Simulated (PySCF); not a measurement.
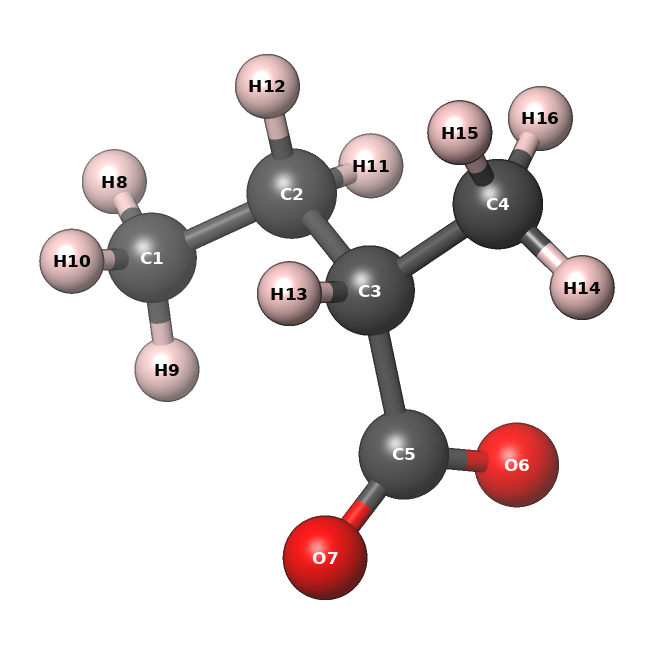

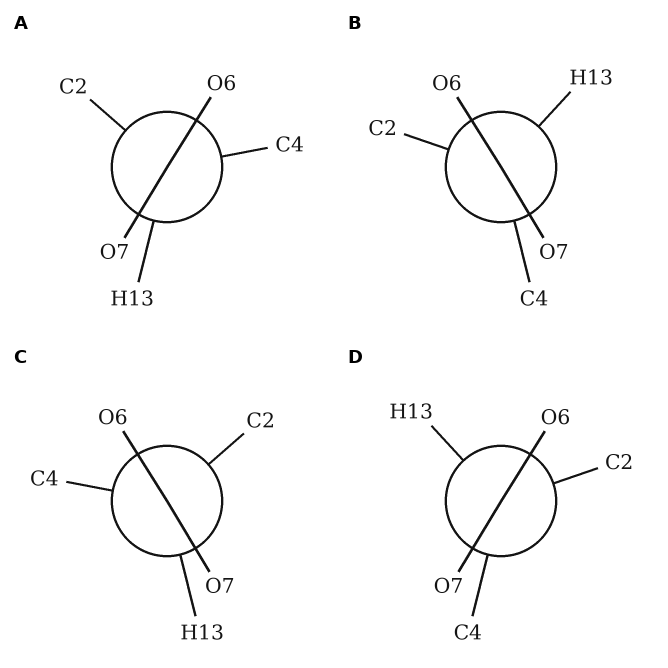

Distant atoms are faded towards the background colour. Bonds that would overlap in a projection are set slightly apart. The species has charge −1 and is a spin singlet. Geometry: a frame of a GFN2-xTB molecular-dynamics simulation, not a minimum.

Which Newman projection shows the view along C5–C3, with C5 in front?

C. The torsion angle O6–C5–C3–C2 is 81°, about perpendicular.

Run time: the PBE0/pcSseg-1 NMR shielding run behind this (16 atoms in its input) took 52 s of wall time on one thread (processor not recorded).
